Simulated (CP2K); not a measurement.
# BLYP-D2/pcSseg-1 (ngrids 4) run of H3PO (phosphinous acid)

What is the energy difference between two shapes of H3PO (phosphinous acid) at BLYP-D2/pcSseg-1 (ngrids 4)? 

The calculation is run with CP2K 2026.2.

3 further runs of the same task are left out: 1 that didn't finish, 2 set aside as unsound or not needed.

## Step 1: The molecule

H3PO: 5 atoms, total charge 0, spin state singlet. SMILES: `OP`. Geometry: relaxed at GFN2-xTB. This is one conformer, not always the lowest.

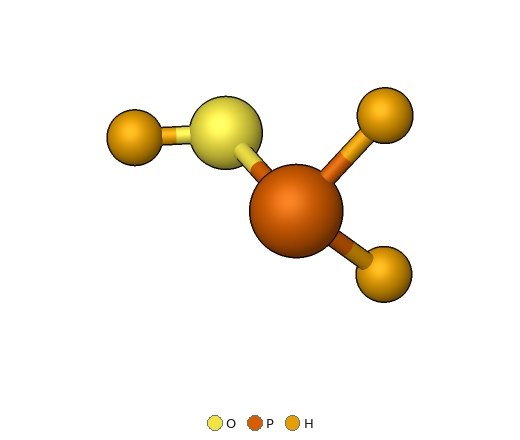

Viewed from a chosen angle; oxygen yellow, phosphorus orange, hydrogen amber.

## Step 2: The energy at BLYP-D2/pcSseg-1 (ngrids 4)

The input, molecule.pdb:

```
HETATM    1 O    MOL A   1       0.327  -0.538   0.765  1.00  0.00           O
HETATM    2 P    MOL A   1       0.076   0.235  -0.665  1.00  0.00           P
HETATM    3 H    MOL A   1       1.104  -1.100   0.760  1.00  0.00           H
HETATM    4 H    MOL A   1      -1.287  -0.082  -0.762  1.00  0.00           H
HETATM    5 H    MOL A   1      -0.219   1.485  -0.097  1.00  0.00           H
END
```

The input, molecule.inp:

```
&GLOBAL
    PROJECT molecule
    RUN_TYPE ENERGY
    PRINT_LEVEL MEDIUM
&END

&FORCE_EVAL
    METHOD QUICKSTEP
    &DFT
        BASIS_SET_FILE_NAME ./pcsseg_1.basis
        POTENTIAL_FILE_NAME POTENTIAL
        &QS
            METHOD GAPW
            EPS_DEFAULT 1.0E-10
        &END
        &MGRID
            CUTOFF 250
            REL_CUTOFF 40
            NGRIDS 4
        &END
        &POISSON
            PERIODIC NONE
            POISSON_SOLVER MT
            &MT
                ALPHA 7
                REL_CUTOFF 1.5
            &END
        &END
        &SCF
            SCF_GUESS ATOMIC
            EPS_SCF 5.0E-07
            MAX_SCF 80
            ADDED_MOS 5
            &DIAGONALIZATION
                ALGORITHM STANDARD
            &END
            &MIXING
                METHOD PULAY_MIXING
                ALPHA 0.3
                NBUFFER 8
            &END
        &END
        &XC
            &XC_FUNCTIONAL BLYP
            &END
            &VDW_POTENTIAL
                POTENTIAL_TYPE PAIR_POTENTIAL
                &PAIR_POTENTIAL
                    TYPE DFTD2
                    REFERENCE_FUNCTIONAL BLYP
                    R_CUTOFF 15
                &END
            &END
        &END
        &PRINT
            &MOMENTS
                PERIODIC F
                REFERENCE COM
                MAX_MOMENT 1
            &END
            &MO ON
                ENERGIES T
                OCCUPATION_NUMBERS T
                NDIGITS 6
                &EACH
                    QS_SCF 0
                &END
                ADD_LAST NUMERIC
            &END
            &HIRSHFELD OFF
            &END
        &END
    &END
    &SUBSYS
        &CELL
            ABC 11 11.2 10.1
            PERIODIC NONE
        &END
        &TOPOLOGY
            COORD_FILE_NAME molecule.pdb
            COORD_FILE_FORMAT PDB
            CONN_FILE_FORMAT OFF
            &CENTER_COORDINATES
            &END
        &END
        &KIND O
            BASIS_SET pcSseg-1
            POTENTIAL ALL
        &END
        &KIND P
            BASIS_SET pcSseg-1
            POTENTIAL ALL
        &END
        &KIND H
            BASIS_SET pcSseg-1
            POTENTIAL ALL
        &END
    &END
&END
```

Launch:

```console
$ OMP_NUM_THREADS=1 cp2k.psmp molecule.inp > molecule.out
```

What it wrote:

```text
CP2K| version string:                                       CP2K version 2026.2
[...]
 GLOBAL| Method name                                                        CP2K
[...]
 GLOBAL| Run type                                                         ENERGY
[...]
 DFT| Spin restricted Kohn-Sham (RKS) calculation                            RKS
 DFT| Multiplicity                                                             1
[...]
 DFT| Charge                                                                   0
[...]
 FUNCTIONAL| BECKE88:
 FUNCTIONAL| LYP:
[...]
 QS| Method:                                                                GAPW
[...]
 QS| Density cutoff [a.u.]:                                                125.0
[...]
 QS| Relative density cutoff [a.u.]:                                        20.0
[...]
                             - Atoms:                                          5
[...]
                             - Spherical basis functions:                     56
[...]
 Number of electrons:                                                         26
[...]
     1 NoMix/Diag. 0.30E+00    1.1     0.35976295      -418.5692561918 -4.19E+02
[...]
    64 Pulay/Diag. 0.30E+00    0.8     0.00000048      -418.3343198787 -2.19E-07
  *** SCF run converged in    64 steps ***
[...]
  Overlap energy of the core charge distribution:               0.00000032232315
  Self energy of the core charge distribution:               -224.74928198615717
  Core Hamiltonian energy:                                   -198.36461534774676
  Hartree energy:                                              60.24744396248440
  Exchange-correlation energy:                                 -9.11802878627701
  Dispersion energy:                                           -0.00151266534082
[...]
                     Mulliken Population Analysis
 #  Atom  Element  Kind  Atomic population                           Net charge
       1     O        1          8.509267                             -0.509267
       2     P        2         14.656306                              0.343694
       3     H        3          0.776033                              0.223967
       4     H        3          1.029683                             -0.029683
       5     H        3          1.028712                             -0.028712
 # Total charge                             26.000000                  0.000000
[...]
  Dipole moment [Debye]
    X=  0.6412558E+00 Y= -0.3626016E+00 Z= -0.3061609E+00  Total=      0.7977615
 ENERGY| Total FORCE_EVAL ( QS ) energy [hartree]           -418.334319878742690
[...]
```

Run time: 54 s. Hardware: 1 thread of Intel Xeon 6975P-C (Granite Rapids), shared host; peak memory 1 GiB.

## Step 3: The distorted shape at the same level

The input, molecule.pdb:

```
HETATM    1 O    MOL A   1       0.270  -0.581   0.837  1.00  0.00           O
HETATM    2 P    MOL A   1       0.073   0.239  -0.607  1.00  0.00           P
HETATM    3 H    MOL A   1       1.078  -1.020   0.725  1.00  0.00           H
HETATM    4 H    MOL A   1      -1.151   0.052  -0.702  1.00  0.00           H
HETATM    5 H    MOL A   1      -0.198   1.422  -0.151  1.00  0.00           H
END
```

The input, gas.inp:

```
&GLOBAL
 PROJECT_NAME gas
 RUN_TYPE ENERGY
 PRINT_LEVEL MEDIUM
&END GLOBAL

&FORCE_EVAL
 METHOD Quickstep
 &DFT
  BASIS_SET_FILE_NAME ./pcsseg_1.basis
  POTENTIAL_FILE_NAME POTENTIAL
  &QS
   METHOD GAPW
   EPS_DEFAULT 1.0E-10
  &END QS
  &MGRID
   CUTOFF 250
   REL_CUTOFF 40
   NGRIDS 4
  &END MGRID
  &POISSON
   PERIODIC NONE
   POISSON_SOLVER MT
   &MT
    ALPHA 7
    REL_CUTOFF 1.5
   &END MT
  &END POISSON
  &SCF
   SCF_GUESS ATOMIC
   EPS_SCF 5.0E-07
   MAX_SCF 80
   ADDED_MOS 5
   &DIAGONALIZATION
    ALGORITHM STANDARD
   &END DIAGONALIZATION
   &MIXING
    METHOD PULAY_MIXING
    ALPHA 0.3
    NBUFFER 8
   &END MIXING
  &END SCF
  &XC
   &XC_FUNCTIONAL BLYP
   &END XC_FUNCTIONAL
   &VDW_POTENTIAL
    POTENTIAL_TYPE PAIR_POTENTIAL
    &PAIR_POTENTIAL
     TYPE DFTD2
     REFERENCE_FUNCTIONAL BLYP
     R_CUTOFF 15
    &END PAIR_POTENTIAL
   &END VDW_POTENTIAL
  &END XC
  # extra output
  &PRINT
   &MOMENTS
    PERIODIC F
    REFERENCE COM
    MAX_MOMENT 1
   &END MOMENTS
   &MO ON
    ENERGIES T
    OCCUPATION_NUMBERS T
    NDIGITS 6
    &EACH
     QS_SCF 0
    &END EACH
    ADD_LAST NUMERIC
   &END MO
   &HIRSHFELD OFF
   &END HIRSHFELD
  &END PRINT
 &END DFT
 # structure
 &SUBSYS
  &CELL
   ABC 10.8 11 10.1
   PERIODIC NONE
  &END CELL
  &TOPOLOGY
   COORD_FILE_NAME molecule.pdb
   COORD_FILE_FORMAT PDB
   CONN_FILE_FORMAT OFF
   &CENTER_COORDINATES
   &END CENTER_COORDINATES
  &END TOPOLOGY
  &KIND O
   BASIS_SET pcSseg-1
   POTENTIAL ALL
  &END KIND
  &KIND P
   BASIS_SET pcSseg-1
   POTENTIAL ALL
  &END KIND
  &KIND H
   BASIS_SET pcSseg-1
   POTENTIAL ALL
  &END KIND
 &END SUBSYS
&END FORCE_EVAL
```

Launch:

```console
$ OMP_NUM_THREADS=1 cp2k.psmp -i gas.inp > gas.out 2>&1
```

What it wrote:

```text
CP2K| version string:                                       CP2K version 2026.2
[...]
 GLOBAL| Method name                                                        CP2K
[...]
 GLOBAL| Run type                                                         ENERGY
[...]
 DFT| Spin restricted Kohn-Sham (RKS) calculation                            RKS
 DFT| Multiplicity                                                             1
[...]
 DFT| Charge                                                                   0
[...]
 FUNCTIONAL| BECKE88:
 FUNCTIONAL| LYP:
[...]
 QS| Method:                                                                GAPW
[...]
 QS| Density cutoff [a.u.]:                                                125.0
[...]
 QS| Relative density cutoff [a.u.]:                                        20.0
[...]
                             - Atoms:                                          5
[...]
                             - Spherical basis functions:                     56
[...]
 Number of electrons:                                                         26
[...]
     1 NoMix/Diag. 0.30E+00    0.9     0.37839940      -418.6428846033 -4.19E+02
[...]
    53 Pulay/Diag. 0.30E+00    0.8     0.00000030      -418.3039950072  8.36E-07
  *** SCF run converged in    53 steps ***
[...]
  Overlap energy of the core charge distribution:               0.00000642509154
  Self energy of the core charge distribution:               -224.74928198615717
  Core Hamiltonian energy:                                   -198.15374622086537
  Hartree energy:                                              60.07776747114094
  Exchange-correlation energy:                                 -9.18916410530986
  Dispersion energy:                                           -0.00112602311719
[...]
                     Mulliken Population Analysis
 #  Atom  Element  Kind  Atomic population                           Net charge
       1     O        1          8.481219                             -0.481219
       2     P        2         14.616089                              0.383911
       3     H        3          0.801120                              0.198880
       4     H        3          1.053299                             -0.053299
       5     H        3          1.048273                             -0.048273
 # Total charge                             26.000000                 -0.000000
[...]
  Dipole moment [Debye]
    X=  0.4303359E+00 Y=  0.4247530E-01 Z= -0.4979509E+00  Total=      0.6595061
 ENERGY| Total FORCE_EVAL ( QS ) energy [hartree]           -418.303995007240417
[...]
```

It took 42 s on 1 thread of Intel Xeon 6975P-C (Granite Rapids), shared host; peak memory 1 GiB.

## Step 4: Results

At BLYP-D2/pcSseg-1 (ngrids 4):

```
                              quantity          value
             first shape: total energy  -418.33432 Eh
            first shape: dipole moment         0.80 D
              first shape: HOMO energy       -5.89 eV
              first shape: LUMO energy       -0.81 eV
            first shape: HOMO–LUMO gap        5.08 eV
        first shape: dispersion energy   -3.97 kJ/mol
         distorted shape: total energy  -418.30400 Eh
        distorted shape: dipole moment         0.66 D
          distorted shape: HOMO energy       -6.04 eV
          distorted shape: LUMO energy       -0.82 eV
        distorted shape: HOMO–LUMO gap        5.22 eV
    distorted shape: dispersion energy   -2.96 kJ/mol
energy change with the atoms displaced       0.825 eV
```

With the atoms displaced the energy rises by 0.83 eV (19.0 kcal/mol). The first shape isn't relaxed at this level, so the change isn't measured from a minimum.
